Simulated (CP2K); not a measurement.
# CH5O2Si2 (SMILES O=C[SiH]O[SiH3]) at PM6

Aim: the vertical doublet–quartet gap of CH5O2Si2 at PM6, from 2 runs. 

Program for the calculation: CP2K 2026.2.

3 further runs of the same task are left out: 3 set aside as unsound or not needed.

## (1) The molecule

The species is CH5O2Si2 (10 atoms), meant as a doublet with charge 0. SMILES: `O=C[SiH]O[SiH3]`. The coordinates come from a GFN2-xTB relaxation. This is one conformer, not always the lowest.

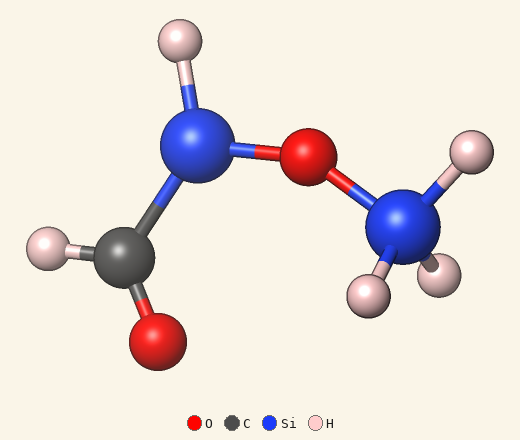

Viewed from a chosen angle; oxygen red, carbon dark grey, silicon blue, hydrogen pink.

## (2) Energy and forces at PM6

Input file gas.inp:

```
&GLOBAL
  PROJECT_NAME gas
  RUN_TYPE ENERGY_FORCE
  PRINT_LEVEL MEDIUM
&END GLOBAL

&FORCE_EVAL
  METHOD QUICKSTEP
  &DFT
    MULTIPLICITY 2
    UKS T
    # Quickstep
    &QS
      METHOD PM6
      EPS_DEFAULT 1.0E-10
      &SE
        &COULOMB
          CUTOFF [angstrom] 50
          RC_RANGE [angstrom] 0
        &END COULOMB
        &EXCHANGE
          CUTOFF [angstrom] 50
          RC_RANGE [angstrom] 0
        &END EXCHANGE
      &END SE
    &END QS
    &POISSON
      PERIODIC NONE
      POISSON_SOLVER ANALYTIC
    &END POISSON
    &SCF
      SCF_GUESS ATOMIC
      EPS_SCF 1.0E-07
      MAX_SCF 30
      &OT
        MINIMIZER DIIS
        PRECONDITIONER FULL_ALL
      &END OT
      &OUTER_SCF
        EPS_SCF 1.0E-07
        MAX_SCF 5
      &END OUTER_SCF
    &END SCF
    &PRINT
      &MOMENTS
        PERIODIC F
        REFERENCE COM
        MAX_MOMENT 1
      &END MOMENTS
      &MO_CUBES
        NLUMO 5
        NHOMO -1
        WRITE_CUBE F
      &END MO_CUBES
      &HIRSHFELD OFF
      &END HIRSHFELD
    &END PRINT
  &END DFT
  # atoms, cell and kinds
  &SUBSYS
    # box in angstrom
    &CELL
      ABC 12.5 12.6 12.1
      PERIODIC NONE
    &END CELL
    &COORD
      O     -2.176210    -0.143980     0.841990
      C     -1.568850     0.871650     1.210860
      Si     0.173880     1.176840     0.710410
      O      0.913830     0.123600    -0.245200
      Si     0.890320    -1.242170    -1.160050
      H     -2.066800     1.604900     1.866350
      H      1.085020     2.273190     0.927780
      H     -0.011600    -0.988350    -2.277180
      H      0.469330    -2.345480    -0.308200
      H      2.291090    -1.330200    -1.566750
    &END COORD
    &TOPOLOGY
      &CENTER_COORDINATES
      &END CENTER_COORDINATES
    &END TOPOLOGY
  &END SUBSYS
  &PRINT
    &FORCES ON
    &END FORCES
  &END PRINT
&END FORCE_EVAL
```

Started as:

```bash
$ OMP_NUM_THREADS=1 cp2k.psmp -i gas.inp > gas.out 2>&1
```

Standard output:

```text
CP2K| version string:                                       CP2K version 2026.2
[...]
 GLOBAL| Method name                                                        CP2K
[...]
 GLOBAL| Run type                                                   ENERGY_FORCE
[...]
                             - Atoms:                                         10
[...]
                             - Spherical basis functions:                     35
[...]
 Number of electrons:                                                         15
[...]
     1 OT DIIS     0.15E+00    0.0     0.15425885       -28.1528127545 -2.82E+01
[...]
    27 OT DIIS     0.15E+00    0.0     0.00000009       -33.7570194434 -7.92E-11
  *** SCF run converged in    27 steps ***
  Core-core repulsion energy [eV]:                           1729.62862530238544
  Core Hamiltonian energy [eV]:                             -1501.19118896137388
  Two-electron integral energy [eV]:                        -2294.02530053708233
  Electronic energy [eV]:                                   -2648.20383922991505
  Total energy [eV]:                                         -918.57521392752960
  Atomic reference energy [eV]:                               915.82052881844982
  Heat of formation [kcal/mol]:                               -63.52455275279226
[...]
 SE_DIPOLE| Moment [Debye]         -3.28423813      -2.36371510       0.42424052
 SE_DIPOLE| Derivative [a.u.]       0.00000000       0.00000000       0.00000000
 *** WARNING in qs_scf_post_se.F:140 :: Printing of MO cube files not ***
 *** implemented for Semi-Empirical method.                           ***
 ENERGY| Total FORCE_EVAL ( QS ) energy [hartree]            -33.757019443400431
 FORCES| Atomic forces [hartree/bohr]
 FORCES|   Atom     x               y               z               |f|
 FORCES|      1 -7.07702801E-03 -4.50886139E-03  1.93430888E-03   8.61137081E-03
 FORCES|      2  1.06069732E-02  6.41355656E-03 -1.01435439E-02   1.60166498E-02
 FORCES|      3 -1.11621279E-02  1.15926831E-02  2.20908905E-02   2.73311333E-02
 FORCES|      4  2.29850061E-03  6.99231431E-03  1.43976691E-03   7.49989954E-03
 FORCES|      5  7.06246896E-03 -1.93588717E-02 -1.49753244E-02   2.54736083E-02
 FORCES|      6  2.48768820E-03  1.12461274E-03  3.19053341E-03   4.19914870E-03
 FORCES|      7 -3.82799952E-03  7.40229603E-03  2.48056166E-03   8.69486935E-03
 FORCES|      8 -7.87624747E-04 -1.56332856E-03 -2.55440924E-03   3.09666845E-03
 FORCES|      9 -3.12507256E-04 -3.51007431E-03 -1.88559114E-04   3.52899943E-03
 FORCES|     10  7.11656492E-04 -4.58432681E-03 -3.27422476E-03   5.67829684E-03
 FORCES| Sum     8.46545056E-16 -2.77555756E-16  1.07552856E-16
 FORCES| Total atomic force                                       8.97353524E-16
[...]
```

It took 2.2 s on 1 thread of Intel Xeon Platinum 8488C (Sapphire Rapids), shared host; peak memory 0.19 GiB.

## (3) The quartet at the same level

Input file gas.inp:

```
&GLOBAL
  PROJECT_NAME gas
  RUN_TYPE ENERGY_FORCE
  PRINT_LEVEL MEDIUM
&END

&FORCE_EVAL
  METHOD QS
  &DFT
    MULTIPLICITY 4
    UNRESTRICTED_KOHN_SHAM T
    ! Quickstep
    &QS
      METHOD PM6
      EPS_DEFAULT 1.0E-10
      &SE
        &COULOMB
          CUTOFF [angstrom] 50
          RC_RANGE [angstrom] 0
        &END
        &EXCHANGE
          CUTOFF [angstrom] 50
          RC_RANGE [angstrom] 0
        &END
      &END
    &END
    &POISSON
      PERIODIC NONE
      POISSON_SOLVER ANALYTIC
    &END
    ! SCF settings
    &SCF
      SCF_GUESS ATOMIC
      EPS_SCF 1.0E-07
      MAX_SCF 80
      ADDED_MOS 8
      &DIAGONALIZATION
        ALGORITHM STANDARD
      &END
      &MIXING
        METHOD DIRECT_P_MIXING
        ALPHA 0.4
      &END
    &END
    &PRINT
      &MOMENTS
        PERIODIC F
        REFERENCE COM
        MAX_MOMENT 1
      &END
      &MO ON
        ENERGIES T
        OCCUPATION_NUMBERS T
        NDIGITS 6
        &EACH
          QS_SCF 0
        &END
        ADD_LAST NUMERIC
      &END
      &HIRSHFELD OFF
      &END
    &END
  &END
  &SUBSYS
    &CELL
      ABC 12.5 12.6 12.1
      PERIODIC NONE
    &END
    &COORD
      O     -2.176210    -0.143980     0.841990
      C     -1.568850     0.871650     1.210860
      Si     0.173880     1.176840     0.710410
      O      0.913830     0.123600    -0.245200
      Si     0.890320    -1.242170    -1.160050
      H     -2.066800     1.604900     1.866350
      H      1.085020     2.273190     0.927780
      H     -0.011600    -0.988350    -2.277180
      H      0.469330    -2.345480    -0.308200
      H      2.291090    -1.330200    -1.566750
    &END
    &TOPOLOGY
      &CENTER_COORDINATES
      &END
    &END
  &END
  ! extra output
  &PRINT
    &FORCES ON
    &END
  &END
&END
```

Started as:

```bash
$ OMP_NUM_THREADS=1 cp2k.psmp -i gas.inp -o gas.out
```

Standard output:

```text
CP2K| version string:                                       CP2K version 2026.2
[...]
 GLOBAL| Method name                                                        CP2K
[...]
 GLOBAL| Run type                                                   ENERGY_FORCE
[...]
                             - Atoms:                                         10
[...]
                             - Spherical basis functions:                     35
[...]
 Number of electrons:                                                         16
[...]
     1 P_Mix/Diag. 0.40E+00    0.0     0.43856201       -27.2393794253 -2.72E+01
[...]
    48 DIIS/Diag.  0.52E-07    0.0     0.00000010       -33.7315949050 -1.71E-13
  *** SCF run converged in    48 steps ***
  Core-core repulsion energy [eV]:                           1729.62862530238544
  Core Hamiltonian energy [eV]:                             -1489.01827464123994
  Two-electron integral energy [eV]:                        -2316.98745542756569
  Electronic energy [eV]:                                   -2647.51200235502301
  Total energy [eV]:                                         -917.88337705263746
  Atomic reference energy [eV]:                               915.82052881844982
  Heat of formation [kcal/mol]:                               -47.57041414342767
[...]
 SE_DIPOLE| Moment [Debye]          0.19016945      -1.05214742      -0.41350522
 SE_DIPOLE| Derivative [a.u.]       0.00000000       0.00000000       0.00000000
 ENERGY| Total FORCE_EVAL ( QS ) energy [hartree]            -33.731594904956850
 FORCES| Atomic forces [hartree/bohr]
 FORCES|   Atom     x               y               z               |f|
 FORCES|      1 -9.92842430E-03 -1.14508013E-02 -3.06999610E-03   1.54634840E-02
 FORCES|      2  2.99987920E-03  1.46207287E-02  6.56708487E-03   1.63061825E-02
 FORCES|      3  8.83822413E-03 -1.72802219E-03 -1.93204851E-04   9.00764090E-03
 FORCES|      4 -6.03982737E-03  1.24491376E-02  9.06617027E-03   1.65425508E-02
 FORCES|      5  9.18180408E-03 -9.23089876E-03 -9.54891514E-03   1.61461078E-02
 FORCES|      6  2.51865083E-03  8.93385461E-04 -6.62710069E-04   2.75334782E-03
 FORCES|      7 -5.94781444E-03  6.49056225E-03  4.87403145E-03   1.00628066E-02
 FORCES|      8 -1.06817513E-03 -2.76893314E-03 -2.36305630E-03   3.79368210E-03
 FORCES|      9 -8.49486122E-04 -3.65248795E-03 -9.22148469E-04   3.86169040E-03
 FORCES|     10  2.95169119E-04 -5.62267070E-03 -3.74725566E-03   6.76339231E-03
 FORCES| Sum    -1.31838984E-16 -2.22044605E-16  5.55111512E-16
 FORCES| Total atomic force                                       6.12236977E-16
[...]
```

Wall time 1.4 s (1 thread of Intel Xeon Platinum 8488C (Sapphire Rapids), shared host); peak memory 0.19 GiB.

## (4) Results

At PM6:

| quantity | value |
| --- | --- |
| doublet: total energy | -33.75702 Eh |
| doublet: dipole moment | 4.07 D |
| doublet: heat of formation at this unrelaxed shape | -63.5 kcal/mol |
| doublet: largest force on an atom | 1.405 eV/Å |
| quartet: total energy | -33.73159 Eh |
| quartet: dipole moment | 1.15 D |
| quartet: HOMO energy (highest over α and β) | -6.38 eV |
| quartet: LUMO energy (lowest over α and β) | -1.36 eV |
| quartet: heat of formation at this unrelaxed shape | -47.6 kcal/mol |
| quartet: largest force on an atom | 0.851 eV/Å |
| vertical energy of the quartet above the doublet | 0.692 eV |

In words: At this shape the quartet lies 0.69 eV (66.8 kJ/mol) above the doublet. The largest force (doublet) is 1.41 eV/Å: the shape isn't a stationary point for this species at this level.
